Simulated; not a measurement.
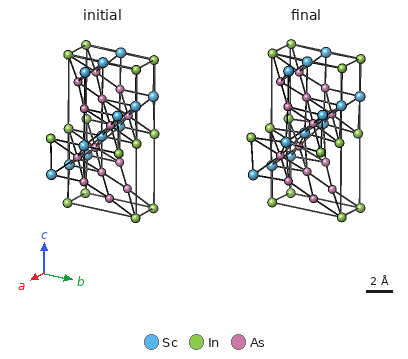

The structure of crystalline Sc₂InAs₃ (a generated structure, set up in P1) (coarse preliminary run) before (left) and after (right) a relaxation, at one scale.

Style: ball-and-stick. Shown: the cell of the calculation, repeated 2 × 1 × 1 with one cell outlined, slightly off an axis.

Method: DFT PBE, scalar-relativistic, plane waves, PAW. Settings: plane-wave cutoff 420 eV; k-point mesh 6 × 4 × 2; occupations gaussian; smearing width 0.2 eV; no spin polarisation; cell and atoms relaxed; force threshold 0.025 eV/Å; at most 60 steps.

Summarise the run.

Answer. The run was cut off at its time limit before the relaxation converged, so the last structure is only a point on the way. The largest move relative to the cell is that of a Sc atom, 0.20 Å along [−1 −2 2]. By element the largest moves are Sc 0.20 Å, In 0.17 Å, As 0.14 Å. Cell: a 3.871 → 3.854 Å (−0.4 %), b 5.889 → 5.969 Å (+1.4 %), c 11.926 → 11.996 Å (+0.6 %), α 96.9° → 96.8°, β 90.7° → 90.0°, γ 87.7° → 90.0°. Volume +1.6 %. Some distances before and after: As–Sc 2.896 → 3.105 Å, As–Sc 2.807 → 2.999 Å, As–As 3.003 → 2.833 Å, As–As 2.723 → 2.890 Å. Among the angles between lasting bonds that change: Sc–As–Sc 97.1° → 92.3°, Sc–As–As 125.2° → 120.6°, Sc–As–As 55.1° → 58.0°. The space group stays P1 (No. 1). The energy falls by 26.1 meV per atom in 2 geometry steps. Largest force component: 1.2 eV/Å at the start, 0.15 eV/Å at the end. The pressure goes from 1.65 to −0.06 GPa. Cost: 5 min on 1 thread of Arm Neoverse V2, on a shared host, peak memory 0.82 GiB.
